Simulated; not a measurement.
# YRh$_{2}$: single-point calculation

- system: YRh$_{2}$ (6 atoms in the cell)
- method: DFT PBE, scalar-relativistic, plane waves, PAW, no spin polarisation

The structure was made by swapping elements on the sites of another compound; it need not be a known phase. It belongs to a series of runs on one base structure; here: anatase type (I4_1/amd, No. 141). Figures and captions count atoms from 1; the log counts them from 0 in places.

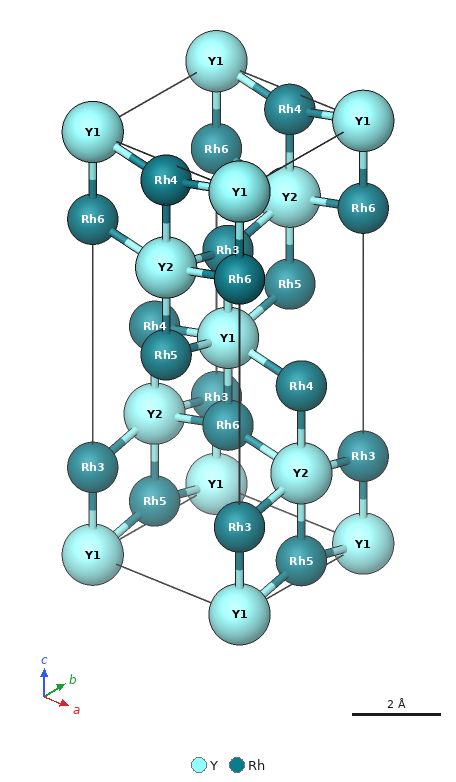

The structure (ball-and-stick view of the cell 2 times as large as that of the calculation, set on its symmetry axes, seen at an oblique angle; atoms are numbered from 1 in the order of the input).

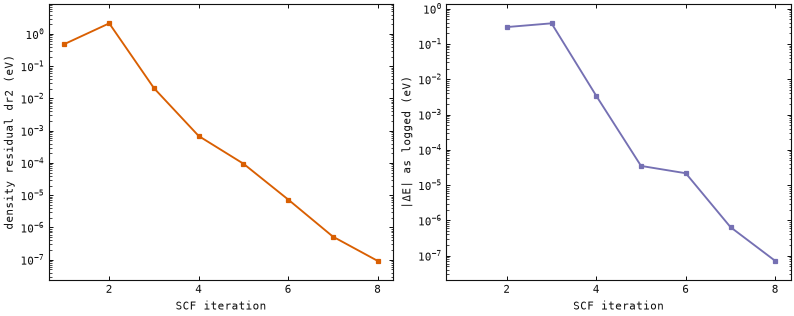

Convergence of the self-consistent field: density residual dr2 and size of the energy change against the SCF iteration. The residual comes down, with one marked jump up, by a factor of about 4, at step 2.

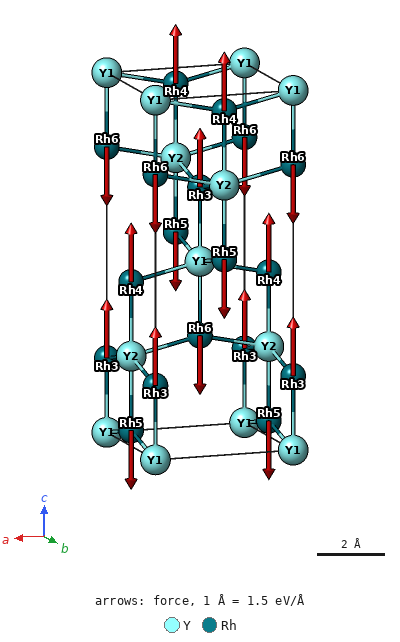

Forces on the atoms as red arrows (ball-and-stick view of the cell 2 times as large as that of the calculation, set on its symmetry axes, seen at an oblique angle; atoms are numbered from 1 in the order of the input). The largest act on all 4 Rh atoms (2.76 eV/Å). The geometry is not a stationary point of this energy.

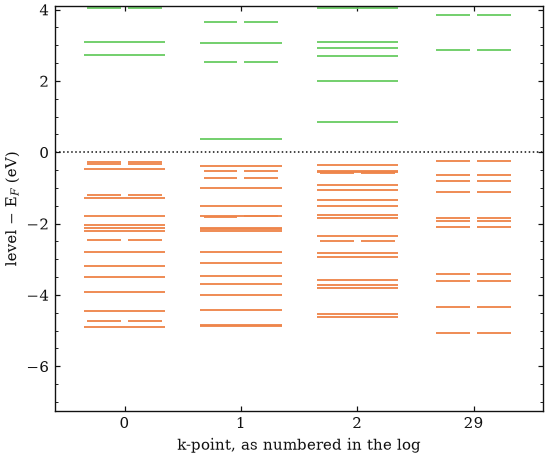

Kohn–Sham levels near the Fermi level (dotted) at the few k-points that the log prints; levels within 0.02 eV of each other stand side by side. The system is metallic on the full mesh.

The input and output of the run follow.

**Input file**
```yaml
crystal:
  lattice:
    - [-2.2023053764, 2.2023053764, 5.5357287585]
    - [2.2023053764, -2.2023053764, 5.5357287585]
    - [2.2023053764, 2.2023053764, -5.5357287585]
  atoms:
    - { symbol: "Y", position: [0.0, 0.0, 0.0] }
    - { symbol: "Y", position: [0.75, 0.25, 0.5] }
    - { symbol: Rh, position: [0.2066, 0.2066, 0.0] }
    - { symbol: Rh, position: [0.9566, 0.4566, 0.5] }
    - { symbol: Rh, position: [0.5434, 0.0434, 0.5] }
    - { symbol: Rh, position: [0.7934, 0.7934, 0.0] }
basis:
  ecutwfc: 420
kpoints:
  mp_grid: { grid: [6, 6, 6] }
hamiltonian:
  xc: pbe
scf:
  occupations: { method: gaussian, width: 0.1 }
  lower_state_search: "off"
output:
  forces: true
  stress: true
  eigenvalues: true
```

Command:
```bash
dft run input.yaml --threads 1 --pin off --max-ram 2560MiB --backend cpu --events-out ev --progress --plain --runs-dir out
```

**The program's output**
```
basis.fft_grid_basis auto: the FFT boxes are laid along the combinations [[1, 0, 1], [0, 1, 1], [0, 0, 1]] of the cell's own vectors, 4.405, 4.405 and 6.352 Å long. The dense box has 30×30×45 points. Along the cell's own vectors, as sized, it would have 45×45×45, 2.25 times as many. Of the 16 symmetry operations that the crystal satisfies within crystal.symmetry.tolerance (time reversal apart; of a slab, those that keep its plane) the dense box along the cell's own vectors carries 16, and the one as laid loses 12 of those. basis.fft_grid_basis: typed keeps the cell's own vectors: state it where this run's energies or levels are differenced outside the engine with another run's, or held beside a run that keeps those vectors.
Engine: dft, x86_64-unknown-linux-gnu
Pseudopotentials: kind: paw
Pseudopotential: Y, paw, valence charge 11, recommended cutoff 420 eV (normal), Y.paw
Pseudopotential: Rh, paw, valence charge 17, recommended cutoff 420 eV (normal), Rh.paw
Functional definition: PBE
  parameter kappa = 0.804
  parameter beta = 0.06672455060314922
  exchange = pbe_x(kappa = kappa, mu = beta*pi^2/3)
  correlation = pbe_c(beta = beta)
Crystal: 6 atoms, lattice volume = 107.396 Å³
Basis set: ecut = 420 eV, 2107 PW (Γ), FFT grids on a1+a3, a2+a3, a3, exchange–correlation on 60×60×90 points (8 copies of the dense FFT grid, shifted against one another)
Bands: 54, of which v1, the nominal top of the filled ones, is band 45 counted from 1 (44 counted from 0)
Symmetry: 16 space group operations
Space group: I41/amd (ITA 141), of the structure as read, at distance tolerance 4.8e-5 Å
k-points: 30 of 216
Non-local potential: Y, projectors of the file, l = 0: 3, l = 1: 2, l = 2: 2, l = 3: 1
Non-local potential: Rh, projectors of the file, l = 0: 3, l = 1: 2, l = 2: 2, l = 3: 1
PAW form: soft (Blöchl's): semilocal exchange-correlation on the pseudo side does not see the compensation charge
PAW one-centre angular grid: Y, 590 points (default); XC on 64 Gauss nodes
PAW one-centre angular grid: Rh, 590 points (default); XC on 64 Gauss nodes
Initial density: superposition of atomic densities (neutral atoms: chi_scale 0, normalization atom), corrected by the library's trained network
Initial wavefunctions: pseudopotential atomic-orbital guess
Functional: x = pbe(κ = 0.804, μ = 0.2195149727645171), c = pbe(β = 0.06672455060314922)
SCF iter   1: F=—  HF=-33295.632452 eV  |F-HF|=—  |Δ(HF+E_count)|=         —  Δρ=2.52e-2  dr2=4.88e-1  ethr=1.77e-3  ⟨swp⟩=5.8  Hψ=5726  notcnv=0  defer=8
preconditioner: auto → LDOS  [metal: Δε(μ)=0.096 eV  Ē_g=9.996 eV  σ=0.100 eV  W_gap=0.42  n_scr=32 (ndim 8)  ℏωp=26.3 eV  f_vac=0.013  D(μ)=1.52/eV (n_scr^D=10)  β→1.0]
SCF iter   2: F=—  HF=-33295.933166 eV  |F-HF|=—  |Δ(HF+E_count)|=   3.01e-1  Δρ=4.09e-2  dr2=2.14e0  ethr=5.42e-4  ⟨swp⟩=2.6  Hψ=3438  notcnv=0  defer=86  recentre
preconditioner: auto → Kerker (q_TF=auto, 2.649 Å⁻¹)  [metal: Δε(μ)=0.018 eV  Ē_g=9.902 eV  σ=0.100 eV  W_gap=0.10  n_scr=32 (ndim 8)  ℏωp=26.3 eV  f_vac=0.010  D(μ)=4.22/eV (n_scr^D=32)  β→0.5]
SCF iter   3: F=—  HF=-33295.548811 eV  |F-HF|=—  |Δ(HF+E_count)|=   3.84e-1  Δρ=8.65e-3  dr2=2.09e-2  ethr=5.42e-4  ⟨swp⟩=2.1  Hψ=2887  notcnv=0  defer=86
SCF iter   4: F=—  HF=-33295.545428 eV  |F-HF|=—  |Δ(HF+E_count)|=   3.38e-3  Δρ=8.57e-4  dr2=6.86e-4  ethr=2.32e-5  ⟨swp⟩=2.4  Hψ=2787  notcnv=0  defer=55
automatic band count: iteration 4 solves 53 bands in place of 54: the levels show a gap, and the empty bands left out lie too high to hold charge; the band table lists the bands solved (type scf.n_extra_bands for more)
SCF iter   5: F=—  HF=-33295.545393 eV  |F-HF|=—  |Δ(HF+E_count)|=   3.50e-5  Δρ=2.94e-4  dr2=9.49e-5  ethr=7.62e-7  ⟨swp⟩=2.0  Hψ=2150  notcnv=0  defer=31
automatic band count: iteration 5 solves 52 bands in place of 53: the levels show a gap, and the empty bands left out lie too high to hold charge; the band table lists the bands solved (type scf.n_extra_bands for more)
SCF iter   6: F=—  HF=-33295.545415 eV  |F-HF|=—  |Δ(HF+E_count)|=   2.17e-5  Δρ=6.17e-5  dr2=7.35e-6  ethr=1.05e-7  ⟨swp⟩=2.0  Hψ=2136  notcnv=0  defer=31
SCF iter   7: F=—  HF=-33295.545414 eV  |F-HF|=—  |Δ(HF+E_count)|=   6.45e-7  Δρ=1.69e-5  dr2=5.20e-7  ethr=8.17e-9  ⟨swp⟩=2.0  Hψ=2126  notcnv=0  defer=31
SCF iter   8: F=-33295.545414 eV  HF=-33295.545414 eV  |F-HF|=1.78e-8  |Δ(HF+E_count)|=   7.12e-8  Δρ=8.47e-6  dr2=9.20e-8  ethr=1.11e-10  ⟨swp⟩=8.4  Hψ=5964  notcnv=0
SCF 1 converged in 8 iterations: F = -33295.545414 eV  dr2 = 9.20e-8
  greatest PAW one-centre occupation: 1.000 electrons in one spin orbital (limit 2), on the Rh atom at site 5 (counted from 0), in its partial waves of l = 1
SCF converged after 8 iterations
Free energy (F): -33295.545414 eV
Harris-Foulkes:  -33295.545414 eV  (|F-HF|=1.78e-8)
Internal energy: -33295.537329 eV  (E = F + TS)
E sigma→0 (E₀):  -33295.541371 eV
Entropy (-TS):   -0.008086 eV (-1.348 meV/atom)
Fermi energy:    16.086906 eV
--- Per-component energies (eV) ---
  E_band       = -776.938798
  E_kinetic    = 3000.593119
  E_local      = -10515.201531  (includes V_loc(G=0)·N_el)
  E_nonlocal   = 1565.530955
  E_hartree    = 3969.318010
  E_xc         = -1252.775908
  E_vxc        = -1537.466824  (∫ρ·V_xc dr)
  E_paw        = -20023.682216  (= ΣΔE_a)
  E_vpaw       = -1229.009653  (= ΣTr[D̂ρ^β])
  E_aug_tail   = 0.003632  (compensation charges beyond the density's cutoff)
  E_ewald      = -10039.323389
  E_smearing   = -0.008086  (= −TS)
  E_closure    = 0.000000  (closes the sum)
  Σ components = -33295.545414   (vs F -33295.545414, Δ=0.00e0)
--- Forces (eV/Å), atoms counted from 1 ---
  atom   1  Y      0.00000000     0.00000000     0.00000000
  atom   2  Y     -0.00000000    -0.00000000    -0.00000000
  atom   3  Rh    -0.00000000    -0.00000000     2.75797663
  atom   4  Rh    -0.00000000     0.00000000     2.75797663
  atom   5  Rh     0.00000000    -0.00000000    -2.75797663
  atom   6  Rh     0.00000000     0.00000000    -2.75797663
  max |Σ_I F_I| component: 4.44e-16 eV/Å
--- Stress (GPa, compression-positive) ---
       58.551072       0.000000      -0.000000
        0.000000      58.551072       0.000000
        0.000000       0.000000      63.376381
  P = ⅓ Tr σ = 60.1595 GPa (601.595 kbar)
--- Band table (eV; the first three rows and the last of 30) ---
  k-point 0: bands = ["-61.3076", "-61.2965", "-61.2805", "-61.2755", "-29.8994", "-29.8994", "-29.7415", "-29.7415", "-29.4981", "-29.4604", "-29.4322", "-29.3278", "-29.0585", "-29.0585", "-29.0328", "-29.0328", "-24.8533", "-24.6523", "-5.4613", "-5.3995", "-5.1251", "-5.1251", "-5.0639", "-5.0639", "11.1926", "11.3600", "11.3600", "11.6231", "12.1641", "12.5811", "12.8935", "13.2917", "13.6146", "13.6146", "13.8762", "13.9551", "14.0526", "14.3055", "14.8042", "14.9001", "14.9001", "15.6020", "15.7488", "15.7488", "15.8118", "15.8160", "18.8237", "19.1791", "20.1169", "20.1169", "20.7080", "20.9869"]
  k-point 1: bands = ["-61.3047", "-61.2960", "-61.2813", "-61.2778", "-29.9942", "-29.8748", "-29.8410", "-29.7440", "-29.4482", "-29.4438", "-29.4163", "-29.3359", "-29.0643", "-29.0507", "-29.0417", "-29.0282", "-24.7278", "-24.5638", "-5.5599", "-5.4042", "-5.2707", "-5.2113", "-5.1930", "-5.1448", "11.2136", "11.2365", "11.6569", "12.0732", "12.4038", "12.6166", "12.9872", "13.2781", "13.8802", "13.9212", "13.9714", "14.2676", "14.2875", "14.2879", "14.5856", "15.0968", "15.3565", "15.3585", "15.5519", "15.5537", "15.7083", "16.4451", "18.6164", "18.6173", "19.1513", "19.7230", "19.7396", "20.8568"]
  k-point 2: bands = ["-61.2977", "-61.2941", "-61.2841", "-61.2836", "-30.1279", "-30.0306", "-29.8202", "-29.7515", "-29.4104", "-29.3933", "-29.3929", "-29.3557", "-29.0736", "-29.0605", "-29.0333", "-29.0201", "-24.4789", "-24.3946", "-5.7128", "-5.5495", "-5.5126", "-5.5083", "-5.3548", "-5.2174", "11.4552", "11.5429", "12.2710", "12.3742", "12.5143", "13.1412", "13.2561", "13.6002", "13.6107", "13.7443", "14.2355", "14.3134", "14.5825", "14.7553", "15.0330", "15.1771", "15.4904", "15.5034", "15.5213", "15.5483", "15.7246", "16.9400", "18.0948", "18.7933", "19.0102", "19.1625", "20.1307", "20.2223"]
  k-point 29: bands = ["-61.3027", "-61.3027", "-61.2774", "-61.2774", "-29.9005", "-29.9005", "-29.7403", "-29.7403", "-29.4545", "-29.4545", "-29.4066", "-29.4066", "-29.0589", "-29.0589", "-29.0326", "-29.0326", "-24.7508", "-24.7508", "-5.4355", "-5.4355", "-5.1097", "-5.1097", "-5.0783", "-5.0783", "11.0079", "11.0079", "11.7585", "11.7585", "12.4670", "12.4670", "12.6826", "12.6826", "13.9849", "13.9849", "14.1596", "14.1596", "14.2541", "14.2541", "14.9589", "14.9589", "15.2877", "15.2877", "15.4433", "15.4433", "15.8315", "15.8315", "18.9379", "18.9379", "19.9320", "19.9320", "20.6331", "20.6331"]
```

**Key numbers**

- outcome: converged
- space group (tolerance 0.01 Å): I4₁/amd (141)
- electrons treated: 90
- free energy: −33295.5454 eV
- Fermi energy: 16.087 eV
- gap on the k-point mesh: none (metallic)
- pressure: 60.16 GPa
- largest force (length of the vector): 2.758 eV/Å
- hardware: 1 thread of Intel Xeon (Sapphire Rapids), 32 GiB of memory available, shared host
- wall time: 9.9 s
- peak memory: 0.5 GiB

The cell is under a pressure of 60 GPa at this level, so it is not at its equilibrium volume.
